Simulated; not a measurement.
# Stretching a chain: zigzag Tl chain

Runs of a zigzag Tl chain, by PBE; each point is a run of its own. Spin–orbit coupling is left out, which changes the bands of Tl strongly.

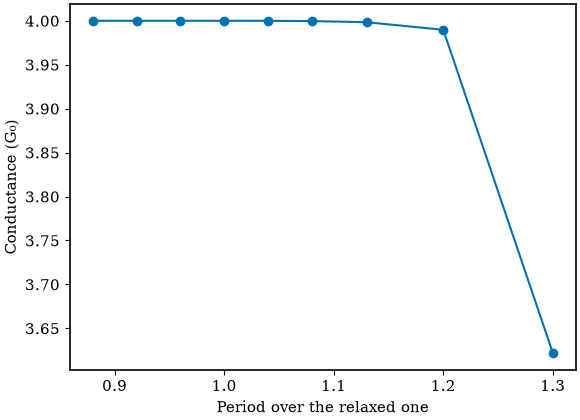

At the relaxed period the conductance is 4.00 G₀; squeezed to 0.88 of it the chain has 4.00 and drawn out to 1.30 it has 3.62. The atoms stay evenly spaced along the axis here, where a real chain might bend, pair up or break. The values count the open channels of a perfect chain, without contacts. Thermal smearing keeps some of them from being whole numbers.

```
Period over the relaxed one  Conductance (G₀)
                       0.88              4.00
                       0.92              4.00
                       0.96              4.00
                          1              4.00
                       1.04              4.00
                       1.08              4.00
                       1.13              4.00
                        1.2              3.99
                        1.3              3.62
```

Unless a measurement is named, the values are calculated.

Measured cost of this study's runs, whether or not they are used above (SCF and transmission, PBE, spin-polarised, Tl, 2 atoms, cutoff 420 eV), all on 4 threads of Arm Neoverse V2, shared host:

| k-mesh | runs | wall time |
| --- | --- | --- |
| 1×1×30 | 1 | 83 s |
| 1×1×29 | 1 | 51 s |
| 1×1×28 | 1 | 49 s |
| 1×1×26 | 1 | 62 s |
| 1×1×25 | 2 | 42 to 68 s each |
| 1×1×24 | 1 | 66 s |
| 1×1×22 | 1 | 51 s |
| 1×1×20 | 1 | 65 s |
